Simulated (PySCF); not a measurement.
# CH₃GeN: NMR shieldings, spin-spin couplings, relativistic core levels

Aim: compute the NMR shieldings, spin-spin couplings, relativistic core levels of CH₃GeN (`N#[C][GeH3]`).

Computed with PySCF 2.14.0 and routines of our own; the level stands in each step. Atoms count from 0.

## 1. The starting structure

6 atoms, charge 0, multiplicity 1; geometry from: GFN2-xTB.

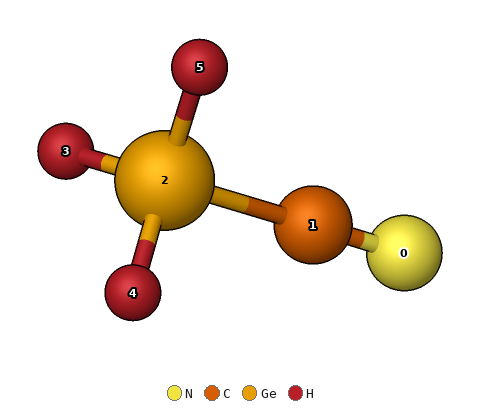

The starting geometry (nitrogen yellow, carbon orange, germanium amber, hydrogen red).

## 2. Relaxing the molecule at PBE0-D3(BJ)/def2-SVP

The job: settings as JSON, then the geometry in Å.

```
{"job": {"xc": "PBE0", "basis": "def2-SVP", "d3": "d3bj", "grid": 1, "maxiter": 30, "shake": 0.01, "kind": "geom"}, "charge": 0, "multiplicity": 1}
N      2.466970    -0.015830     0.052660
C      1.296410     0.000900     0.022050
Ge    -0.623800    -0.004290    -0.025110
H     -1.005500     1.272710    -0.659490
H     -1.028900    -1.193220    -0.824730
H     -1.081020    -0.090290     1.389950
```

On the command line:

```console
$ OMP_NUM_THREADS=1 python heavy_run.py task.json out
```

The driver reads the jobs from task.json and runs them one after another.

Output:

```text
step   0  E = -2170.92639886  max force = 0.031165
step   1  E = -2170.92734812  max force = 0.018633
step   2  E = -2170.92811132  max force = 0.006083
step   3  E = -2170.92871667  max force = 0.007258
step   4  E = -2170.92901905  max force = 0.005328
step   5  E = -2170.92907569  max force = 0.001351
step   6  E = -2170.92908148  max force = 0.000117
optimisation converged
```

Wall time 11 s (1 thread of Arm Neoverse V1, shared host); peak memory 0.32 GiB.

Step by step:

```csv
step,energy from step 0 (eV),largest force component (eV/Å)
0,0.0000,1.6026
1,-0.0258,0.9581
2,-0.0466,0.3128
3,-0.0631,0.3732
4,-0.0713,0.2740
5,-0.0728,0.0695
6,-0.0730,0.0060
```

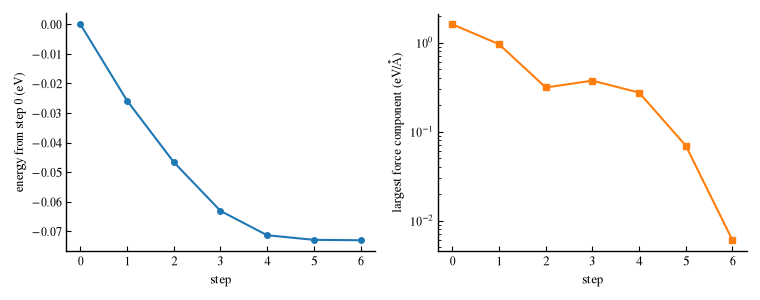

Energy and largest force along the relaxation.

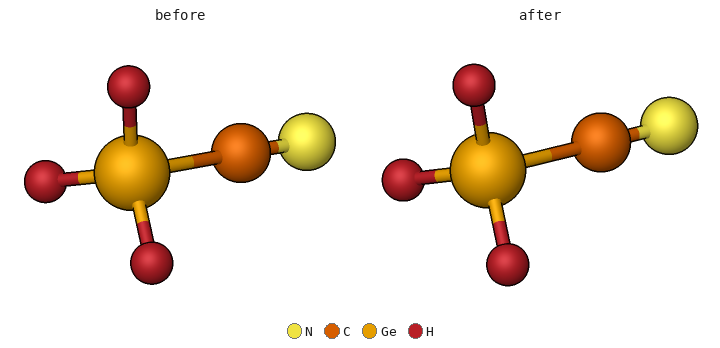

Before and after, at one scale.

Close pairs (by a distance rule), those that changed most:

```csv
bond,before (Å),after (Å),change (Å)
Ge2–H3,1.476,1.531,+0.054
Ge2–H4,1.489,1.531,+0.042
Ge2–H5,1.490,1.531,+0.041
N0–C1,1.171,1.159,-0.012
C1–Ge2,1.921,1.925,+0.004
```

The next job starts from the end point, and lists it.

```csv
at the end point,value
point group (found at 0.08 Å tolerance),C3v
"rotational constants (GHz, main isotopes)","78.018, 3.595, 3.595"
dipole moment (D),3.72
```

## 3. NMR shieldings: PBE0/pcJ-1 Ge:dyall-v2z, spin–orbit

The job: settings as JSON, then the geometry in Å.

```
{"job": {"kind": "hnmr", "xc": "PBE0", "basis": {"default": "pcJ-1", "Ge": "dyall-v2z"}, "rel": "so"}, "charge": 0, "multiplicity": 1}
N      2.468229     0.205690     0.026087
C      1.313228     0.108584     0.009570
Ge    -0.604772    -0.056682    -0.015901
H     -1.156658     1.210120    -0.674098
H     -0.933989    -1.310567    -0.829857
H     -1.061596    -0.187365     1.439191
```

With the program's defaults for keys left out, this is: PBE0/pcJ-1 Ge:dyall-v2z GIAO NMR shielding, X2C with spin-orbit coupling, screened-nuclear two-electron part, Gaussian nuclei, gas phase.

Output:

```text
spin-free SCF
coarse grid: 25136 points
cycle   1  E = -2193.0940709569  dE =  7.860e-02  |g| = 5.356e-01  |ddm| = 2.031e+00
cycle   2  E = -2192.9545667103  dE =  1.395e-01  |g| = 1.029e+00  |ddm| = 8.174e-01
cycle   3  E = -2193.1321595729  dE = -1.776e-01  |g| = 1.773e-01  |ddm| = 5.718e-01
cycle   4  E = -2193.1364121305  dE = -4.253e-03  |g| = 8.597e-02  |ddm| = 1.137e-01
cycle   5  E = -2193.1375642478  dE = -1.152e-03  |g| = 9.375e-03  |ddm| = 4.061e-02
cycle   6  E = -2193.1375873664  dE = -2.312e-05  |g| = 1.509e-03  |ddm| = 9.091e-03
cycle   7  E = -2193.1375877425  dE = -3.761e-07  |g| = 3.992e-04  |ddm| = 1.358e-03
final grid: 51360 points
cycle   8  E = -2193.1377006021  dE = -3.543e-08  |g| = 8.072e-04  |ddm| = 6.424e-04
cycle   9  E = -2193.1377004204  dE =  1.817e-07  |g| = 1.254e-03  |ddm| = 8.160e-04
cycle  10  E = -2193.1377006353  dE = -2.149e-07  |g| = 3.281e-04  |ddm| = 6.659e-04
cycle  11  E = -2193.1377006537  dE = -1.843e-08  |g| = 1.703e-04  |ddm| = 2.308e-04
cycle  12  E = -2193.1377006575  dE = -3.837e-09  |g| = 1.386e-05  |ddm| = 6.649e-05
converged SCF energy = -2193.1377006575
two-component SCF
cycle   1  E = -2193.1004144335  dE = -2.193e+03  |FDS-SDF| = 1.504e+01
cycle   2  E = -2193.1805977850  dE = -8.018e-02  |FDS-SDF| = 7.131e-02
cycle   3  E = -2193.1806527144  dE = -5.493e-05  |FDS-SDF| = 2.449e-03
cycle   4  E = -2193.1806532943  dE = -5.799e-07  |FDS-SDF| = 1.402e-03
cycle   5  E = -2193.1806533797  dE = -8.542e-08  |FDS-SDF| = 4.789e-04
cycle   6  E = -2193.1806533958  dE = -1.606e-08  |FDS-SDF| = 9.437e-05
cycle   7  E = -2193.1806533972  dE = -1.443e-09  |FDS-SDF| = 5.044e-05
converged, E = -2193.1806533972

Field gradients (au) and densities at the nuclei (bohr^-3)
atom        Vxx        Vyy        Vzz        centre      nuclear mean
  0 N      0.5312     0.5316    -1.0628        205.446        205.441
  1 C      0.1852     0.1853    -0.3705        126.266        126.264
  2 Ge    -0.6637    -0.6643     1.3280      29255.149      29225.774
  3 H     -0.0665    -0.0696     0.1360          0.405          0.405
  4 H     -0.0664    -0.0695     0.1359          0.405          0.405
  5 H     -0.0664    -0.0695     0.1359          0.405          0.405
without picture change
  2 Ge                           1.3702                     45023.656

Core orbital energies (eV)
atom   shell        mean    spread
  2 Ge 1s       -11007.209   0.000
  2 Ge 2s        -1392.045   0.000
  2 Ge 3s         -177.500   0.000
  2 Ge 4s          -17.790   0.000
  2 Ge 2p1/2     -1236.738   0.000
  2 Ge 2p3/2     -1204.978   0.018
  2 Ge 3p1/2      -125.898   0.000
  2 Ge 3p3/2      -121.555   0.058
  2 Ge 3d3/2       -34.118   0.073
  2 Ge 3d5/2       -33.529   0.107

Shielding tensors (ppm)
atom      isotropic    diamagn.    paramagn.     s11        s22        s33       span
  0 N      -105.61      337.18     -442.79    -312.95    -312.89     309.02     621.98
  1 C        64.58      258.25     -193.66     -48.98     -48.98     291.72     340.70
  2 Ge     1829.81     2650.52     -820.71    1827.87    1828.48    1833.09       5.22
  3 H        26.84       26.98       -0.14      20.32      22.61      37.60      17.28
  4 H        26.84       26.98       -0.14      20.31      22.61      37.59      17.27
  5 H        26.84       26.99       -0.15      20.31      22.61      37.59      17.27
```

Wall time 34 s (1 thread of Arm Neoverse V1, shared host); peak memory 0.99 GiB.

Key values:

```csv
quantity,value
energy from spin-orbit coupling,-0.0430 Eh
```

## 4. Spin-spin couplings: PBE0/pcJ-1 Ge:dyall-v2z, spin–orbit

The job: settings as JSON, then the geometry in Å.

```
{"job": {"kind": "hj", "xc": "PBE0", "basis": {"default": "pcJ-1", "Ge": "dyall-v2z"}, "rel": "so", "atoms": [2]}, "charge": 0, "multiplicity": 1}
N      2.468229     0.205690     0.026087
C      1.313228     0.108584     0.009570
Ge    -0.604772    -0.056682    -0.015901
H     -1.156658     1.210120    -0.674098
H     -0.933989    -1.310567    -0.829857
H     -1.061596    -0.187365     1.439191
```

Level: PBE0/pcJ-1 Ge:dyall-v2z indirect spin-spin coupling, X2C with spin-orbit coupling, screened-nuclear two-electron part, Gaussian nuclei, gas phase.

Output:

```text
spin-free SCF
coarse grid: 25136 points
cycle   1  E = -2193.0940709569  dE =  7.860e-02  |g| = 5.356e-01  |ddm| = 2.031e+00
cycle   2  E = -2192.9545667103  dE =  1.395e-01  |g| = 1.029e+00  |ddm| = 8.174e-01
cycle   3  E = -2193.1321595729  dE = -1.776e-01  |g| = 1.773e-01  |ddm| = 5.718e-01
cycle   4  E = -2193.1364121305  dE = -4.253e-03  |g| = 8.597e-02  |ddm| = 1.137e-01
cycle   5  E = -2193.1375642478  dE = -1.152e-03  |g| = 9.375e-03  |ddm| = 4.061e-02
cycle   6  E = -2193.1375873664  dE = -2.312e-05  |g| = 1.509e-03  |ddm| = 9.091e-03
cycle   7  E = -2193.1375877425  dE = -3.761e-07  |g| = 3.992e-04  |ddm| = 1.358e-03
final grid: 51360 points
cycle   8  E = -2193.1377006021  dE = -3.543e-08  |g| = 8.072e-04  |ddm| = 6.424e-04
cycle   9  E = -2193.1377004204  dE =  1.817e-07  |g| = 1.254e-03  |ddm| = 8.160e-04
cycle  10  E = -2193.1377006353  dE = -2.149e-07  |g| = 3.281e-04  |ddm| = 6.659e-04
cycle  11  E = -2193.1377006537  dE = -1.843e-08  |g| = 1.703e-04  |ddm| = 2.308e-04
cycle  12  E = -2193.1377006575  dE = -3.837e-09  |g| = 1.386e-05  |ddm| = 6.649e-05
converged SCF energy = -2193.1377006575
two-component SCF
cycle   1  E = -2193.1004144335  dE = -2.193e+03  |FDS-SDF| = 1.504e+01
cycle   2  E = -2193.1805977850  dE = -8.018e-02  |FDS-SDF| = 7.131e-02
cycle   3  E = -2193.1806527144  dE = -5.493e-05  |FDS-SDF| = 2.449e-03
cycle   4  E = -2193.1806532943  dE = -5.799e-07  |FDS-SDF| = 1.402e-03
cycle   5  E = -2193.1806533797  dE = -8.542e-08  |FDS-SDF| = 4.789e-04
cycle   6  E = -2193.1806533958  dE = -1.606e-08  |FDS-SDF| = 9.437e-05
cycle   7  E = -2193.1806533972  dE = -1.443e-09  |FDS-SDF| = 5.044e-05
converged, E = -2193.1806533972

Indirect spin-spin couplings
  i        j     bonds      J/Hz   K/1e19 T2/J   anisotropy/Hz
  2  73Ge   0  15N    2       -2.00      -46.84         3.4
  2  73Ge   1  13C    1      -20.45      193.50       -29.3
  2  73Ge   3   1H    1     -111.86      266.15       -18.2
  2  73Ge   4   1H    1     -111.72      265.82       -18.2
  2  73Ge   5   1H    1     -111.75      265.90       -18.2
```

It took 28 s on 1 thread of Arm Neoverse V1, shared host; peak memory 0.7 GiB.

In short:

```csv
quantity,value
energy from spin-orbit coupling,-0.0430 Eh
```

## 5. Relativistic core levels: PBE0/pcJ-1 Ge:dyall-v2z, spin–orbit

The job: settings as JSON, then the geometry in Å.

```
{"job": {"kind": "hxps", "xc": "PBE0", "basis": {"default": "pcJ-1", "Ge": "dyall-v2z"}, "rel": "so", "holes": [[2, "2p"]]}, "charge": 0, "multiplicity": 1}
N      2.468229     0.205690     0.026087
C      1.313228     0.108584     0.009570
Ge    -0.604772    -0.056682    -0.015901
H     -1.156658     1.210120    -0.674098
H     -0.933989    -1.310567    -0.829857
H     -1.061596    -0.187365     1.439191
```

Method: PBE0/pcJ-1 Ge:dyall-v2z core ionisation, delta-SCF with one localised hole, X2C with spin-orbit coupling, screened-nuclear two-electron part, Gaussian nuclei, gas phase.

Output:

```text
spin-free SCF
coarse grid: 25136 points
cycle   1  E = -2193.0940709569  dE =  7.860e-02  |g| = 5.356e-01  |ddm| = 2.031e+00
cycle   2  E = -2192.9545667103  dE =  1.395e-01  |g| = 1.029e+00  |ddm| = 8.174e-01
cycle   3  E = -2193.1321595729  dE = -1.776e-01  |g| = 1.773e-01  |ddm| = 5.718e-01
cycle   4  E = -2193.1364121305  dE = -4.253e-03  |g| = 8.597e-02  |ddm| = 1.137e-01
cycle   5  E = -2193.1375642478  dE = -1.152e-03  |g| = 9.375e-03  |ddm| = 4.061e-02
cycle   6  E = -2193.1375873664  dE = -2.312e-05  |g| = 1.509e-03  |ddm| = 9.091e-03
cycle   7  E = -2193.1375877425  dE = -3.761e-07  |g| = 3.992e-04  |ddm| = 1.358e-03
final grid: 51360 points
cycle   8  E = -2193.1377006021  dE = -3.543e-08  |g| = 8.072e-04  |ddm| = 6.424e-04
cycle   9  E = -2193.1377004204  dE =  1.817e-07  |g| = 1.254e-03  |ddm| = 8.160e-04
cycle  10  E = -2193.1377006353  dE = -2.149e-07  |g| = 3.281e-04  |ddm| = 6.659e-04
cycle  11  E = -2193.1377006537  dE = -1.843e-08  |g| = 1.703e-04  |ddm| = 2.308e-04
cycle  12  E = -2193.1377006575  dE = -3.837e-09  |g| = 1.386e-05  |ddm| = 6.649e-05
converged SCF energy = -2193.1377006575
two-component SCF
cycle   1  E = -2193.1004144335  dE = -2.193e+03  |FDS-SDF| = 1.504e+01
cycle   2  E = -2193.1805977850  dE = -8.018e-02  |FDS-SDF| = 7.131e-02
cycle   3  E = -2193.1806527144  dE = -5.493e-05  |FDS-SDF| = 2.449e-03
cycle   4  E = -2193.1806532943  dE = -5.799e-07  |FDS-SDF| = 1.402e-03
cycle   5  E = -2193.1806533797  dE = -8.542e-08  |FDS-SDF| = 4.789e-04
cycle   6  E = -2193.1806533958  dE = -1.606e-08  |FDS-SDF| = 9.437e-05
cycle   7  E = -2193.1806533972  dE = -1.443e-09  |FDS-SDF| = 5.044e-05
converged, E = -2193.1806533972

Field gradients (au) and densities at the nuclei (bohr^-3)
atom        Vxx        Vyy        Vzz        centre      nuclear mean
  0 N      0.5312     0.5316    -1.0628        205.446        205.441
  1 C      0.1852     0.1853    -0.3705        126.266        126.264
  2 Ge    -0.6637    -0.6643     1.3280      29255.149      29225.774
  3 H     -0.0665    -0.0696     0.1360          0.405          0.405
  4 H     -0.0664    -0.0695     0.1359          0.405          0.405
  5 H     -0.0664    -0.0695     0.1359          0.405          0.405
without picture change
  2 Ge                           1.3702                     45023.656

Core orbital energies (eV)
atom   shell        mean    spread
  2 Ge 1s       -11007.209   0.000
  2 Ge 2s        -1392.045   0.000
  2 Ge 3s         -177.500   0.000
  2 Ge 4s          -17.790   0.000
  2 Ge 2p1/2     -1236.738   0.000
  2 Ge 2p3/2     -1204.978   0.018
  2 Ge 3p1/2      -125.898   0.000
  2 Ge 3p3/2      -121.555   0.058
  2 Ge 3d3/2       -34.118   0.073
  2 Ge 3d5/2       -33.529   0.107

hole in 2p3/2 of atom 2
cycle   1  E = -2147.1697322111  dE = -2.147e+03  |FDS-SDF| = 6.560e+00
cycle   2  E = -2147.0566924143  dE =  1.130e-01  |FDS-SDF| = 5.615e+00
cycle   3  E = -2148.2155999524  dE = -1.159e+00  |FDS-SDF| = 7.225e-01
cycle   4  E = -2148.2085878828  dE =  7.012e-03  |FDS-SDF| = 5.287e-01
cycle   5  E = -2148.2680600891  dE = -5.947e-02  |FDS-SDF| = 5.694e-02
cycle   6  E = -2148.2685810702  dE = -5.210e-04  |FDS-SDF| = 9.912e-03
cycle   7  E = -2148.2686070760  dE = -2.601e-05  |FDS-SDF| = 1.272e-03
cycle   8  E = -2148.2686076556  dE = -5.796e-07  |FDS-SDF| = 2.584e-04
cycle   9  E = -2148.2686076828  dE = -2.716e-08  |FDS-SDF| = 1.136e-04
converged, E = -2148.2686076828

Core binding energies (eV)
atom   line    delta-SCF   -orbital   splitting
  2 Ge 2p3/2    1222.115    1204.98     31.76
```

Wall time 21 s (1 thread of Arm Neoverse V1, shared host); peak memory 0.83 GiB.

From this job:

```csv
quantity,value
energy from spin-orbit coupling,-0.0430 Eh
```

(Part 1 of 2 ends here.)
